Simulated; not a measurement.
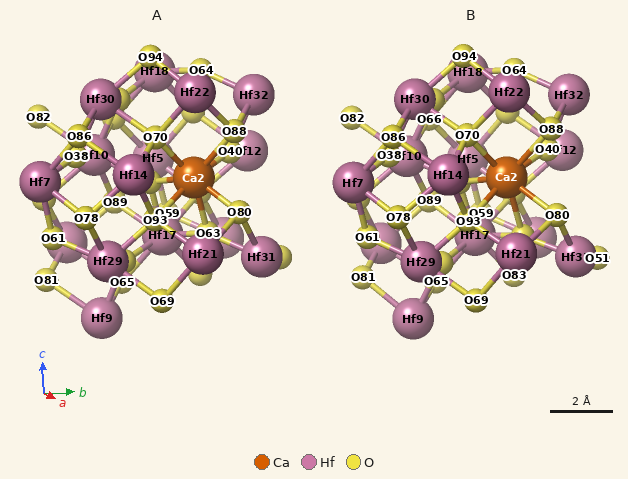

Two geometries of a defect cell of composition Ca2Hf30O64, drawn at one scale. One is the start of a relaxation, the other its converged end. A ball-and-stick model of the atoms within 5.0 Å of the atom that moves most (axes of the cell of the calculation (origin shifted)), seen slightly off an axis.

These are results of DFT, PBEsol, PAW, plane waves, not measurements. Set-up: plane-wave cutoff 420 eV; k-point mesh 1 × 1 × 1; mesh shifted by (0.25, 0.25, 0.25); collinear spin; atoms relaxed in a fixed cell; force threshold 0.03 eV/Å; at most 80 steps.

Question: Which geometry has the lower energy?

Answer: Structure B is the relaxed one. The largest move is that of an O atom, 0.17 Å along [−1 −1 0]. Largest moves by element: O 0.17 Å, Hf 0.09 Å, Ca 0.06 Å. The cell stays as it was. Among the contacts that change: Ca–O 2.128 → 2.318 Å, Ca–O 2.158 → 2.330 Å, Ca–O 2.035 → 2.197 Å, Ca–O 2.033 → 2.176 Å. Bond angles that change, for instance: Hf–O–Hf 146.5° → 156.2°, Hf–O–Hf 100.5° → 106.3°, Hf–O–Hf 102.9° → 107.6°. Over 5 geometry steps the energy falls by 3.617 eV per cell of the calculation. Largest force component: 2.9 eV/Å at the start, 0.013 eV/Å at the end. The program noted that the starting moments weren't kept.

Run time: the PBEsol relaxation behind this (96 atoms in its input) took 14 s (wall time) on one NVIDIA GB200 GPU, with 8 threads of Arm Neoverse V2. The command was `dft run in.yaml --threads 8 --pin off --max-ram 118750MiB --runs-dir r --events-out ev --progress --plain --backend cuda --devices 0, --max-vram 170GiB`. The host was shared with other jobs. The program was a development build.
